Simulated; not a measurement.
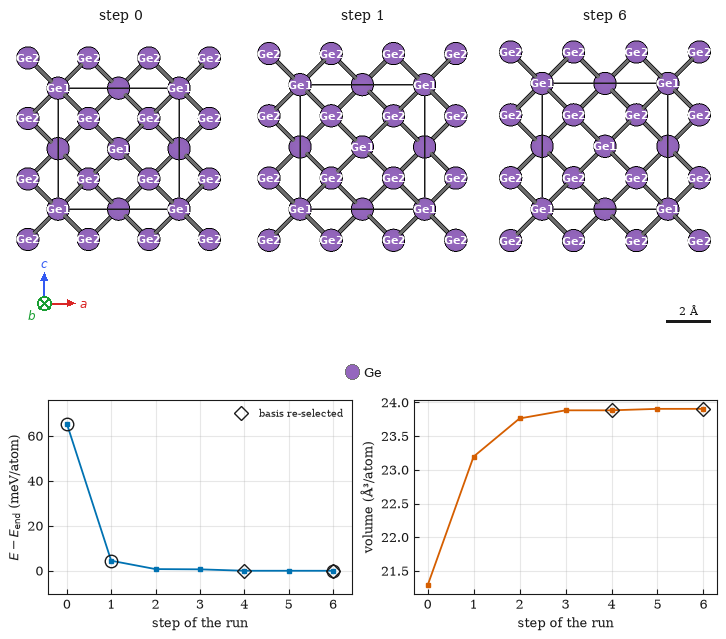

Frames of a relaxation of solid Ge (built on the diamond type), marked on the history of the run. Style: ball-and-stick. Shown: the conventional cell (4 times the calculation's cell), along the b axis. Lengths and directions refer to the drawn axes.

All numbers below come from an electronic-structure code, DFT, PBE, plane waves, PAW. Set-up: plane-wave cutoff 420 eV; k-point mesh 8 × 8 × 8; occupations fermi dirac; smearing width 0.02 eV; no spin polarisation; cell and atoms relaxed; force threshold 0.005 eV/Å.

### Describe the path.

No atom moves by more than 0.005 Å relative to the cell. The drawn cell changes as follows: a = b = c 5.543 → 5.761 Å (+3.9 %); the volume changes by +12.3 %. Some distances before and after: Ge1–Ge2 2.400 → 2.495 Å. The space group stays Fd-3m (No. 227). Over 4 accepted moves (6 points after the start) the energy falls by 65.5 meV per atom. All forces vanish by symmetry, so only the cell relaxes. The pressure goes from 8.99 to 0.00 GPa. The SCF was repeated twice at an unchanged geometry on a basis and grid sized afresh for the cell, which shifted the energy by 0.6 meV per atom at most. Cost: 3.7 s on 4 threads of Arm Neoverse V1, with other jobs on the host, peak memory 0.34 GiB. Energy changes below include the shifts from bases selected anew. From step 0 to 1: volume +9.0 %, energy −61.0 meV per atom. From step 1 to 6: volume +3.1 %, energy −4.5 meV per atom.

```json
{"step": "0", "E − E(0), meV/atom": "0.00", "pressure, GPa": "8.99", "volume, Å³/atom": "21.283", "note": ""}
{"step": "1", "E − E(0), meV/atom": "-61.03", "pressure, GPa": "1.89", "volume, Å³/atom": "23.196", "note": ""}
{"step": "2", "E − E(0), meV/atom": "-64.77", "pressure, GPa": "0.31", "volume, Å³/atom": "23.763", "note": ""}
{"step": "3", "E − E(0), meV/atom": "-64.87", "pressure, GPa": "0.01", "volume, Å³/atom": "23.883", "note": ""}
{"step": "4", "E − E(0), meV/atom": "-65.50", "pressure, GPa": "0.05", "volume, Å³/atom": "23.883", "note": "same geometry, new basis"}
{"step": "5", "E − E(0), meV/atom": "-65.50", "pressure, GPa": "0.00", "volume, Å³/atom": "23.905", "note": ""}
{"step": "6", "E − E(0), meV/atom": "-65.51", "pressure, GPa": "0.00", "volume, Å³/atom": "23.905", "note": "same geometry, new basis"}
```
